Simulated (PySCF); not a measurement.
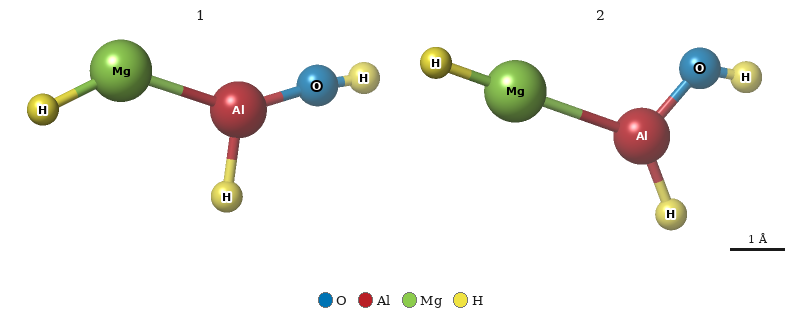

Two geometries of MgAlH3O, drawn at one scale. One is the start of a relaxation, the other its converged end. The picture is a ball-and-stick view, seen at a tilt.

Method: RKS PBE0-D4/def2-TZVP, density fitting in PySCF 2.14.0. 

Which of the two is the end point?

Structure 2 is the relaxed one. The energy falls by 0.607 eV in 19 geometry steps. The atom that moves furthest after the best rigid fit is an H atom (0.97 Å). By element the largest moves are H 0.97 Å, Al 0.50 Å, O 0.49 Å, Mg 0.40 Å. Some distances before and after: Al–Mg 2.518 → 2.727 Å, Al–O 1.654 → 1.713 Å, Al–H 1.646 → 1.607 Å, H–Mg 1.723 → 1.714 Å. Bond angles that change, for instance: Al–O–H 172.5° → 121.8°, Al–Mg–H 137.9° → 179.8°, O–Al–Mg 147.0° → 113.7°.

Cost: the PBE0-D4/def2-TZVP relaxation behind this (6 atoms in its input) needed 2.3 min of wall time on 2 threads of virtual AMD Turin. The host was shared with other jobs.
